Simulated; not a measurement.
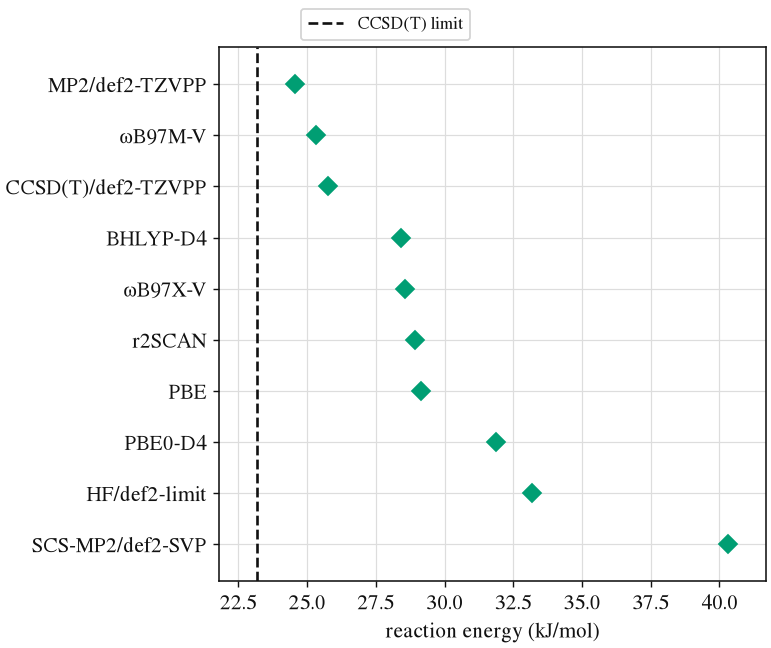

Electronic reaction energy of CH₆OSSi (OC[SiH2]S) + CH₄FNS (NC(F)S) → CH₇NOSi (N[SiH2]CO) + CH₃FS₂ (FC(S)S) (SMILES in brackets) at several levels (functionals in def2-TZVPP unless a basis is named), isolated molecules at PBE0-D4 triple-zeta geometries, minima by their frequencies, no zero-point or thermal terms. The line is frozen-core CCSD(T) at the basis limit (MP2 extrapolated from triple and quadruple zeta, plus CCSD(T) less MP2 in a smaller set). No dispersion term is added to r2SCAN and PBE. The distance of MP2/def2-TZVPP, CCSD(T)/def2-TZVPP and SCS-MP2/def2-SVP to the limit includes basis error.

What range do the values span, the line included?

From 23.2 kJ/mol (CCSD(T) limit) to 40.3 kJ/mol (SCS-MP2/def2-SVP).

Which level comes closest to the line (CCSD(T) limit), and which misses most?

Closest MP2/def2-TZVPP (24.6 kJ/mol), against 23.2 kJ/mol; farthest SCS-MP2/def2-SVP (40.3 kJ/mol).

Known limits of this run: one conformer of each flexible molecule.
